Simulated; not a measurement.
# Cs on the Ag(100) surface

Cs atoms on one face of an Ag(100) slab of four planes, one for every four atoms of the outermost plane. The atoms were relaxed with PBE. Deeper planes are drawn paler.

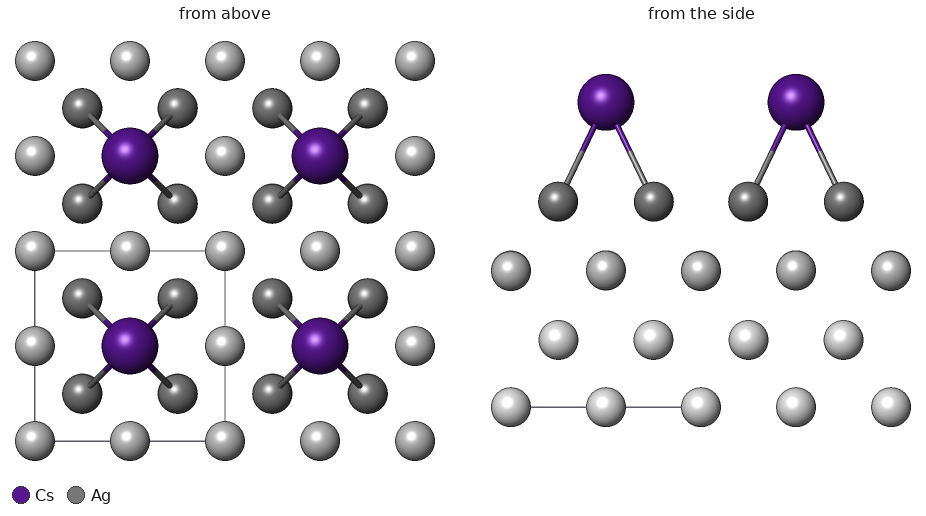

Each Cs sits in a hollow between four atoms, 3.02 Å above the outermost plane of Ag, with Cs–Ag distances of 3.66 Å. Whether another site would be lower in energy isn't told by this run.

Cost of the run (relaxation of atoms and DOS, PBE, CsAg16, 17 atoms, k-mesh 6×6×1, cutoff 420 eV): 67 s of wall time on 4 threads of AMD EPYC 9R45 (Zen 5), shared host.
